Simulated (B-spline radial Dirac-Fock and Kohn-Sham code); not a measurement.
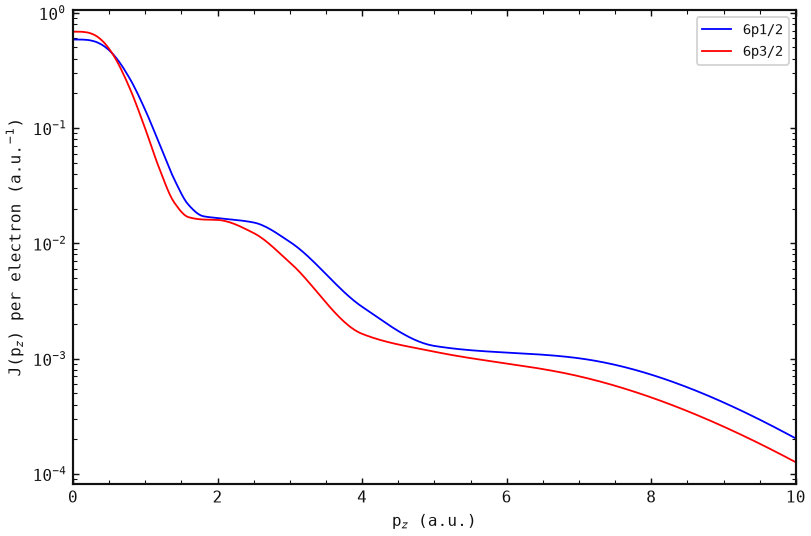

Compton profiles of the subshells 6p1/2 and 6p3/2, per electron. System: the astatine atom in the configuration [Xe] 4f14 5d10 6s1 6p6, which is not the ground configuration. Method: the impulse approximation on Dirac–Fock orbitals (average of configuration) (computed with a B-spline radial atomic code).

> Which of them has the largest mean momentum?

6p1/2, ⟨p⟩ = 1.39 a.u.

> Which of the subshells shown has the highest J(0), and what does that say?

6p3/2, J(0) = 0.685 a.u.⁻¹. J(0) is half the mean of 1/p, so of those shown it has the most weight at low momentum.
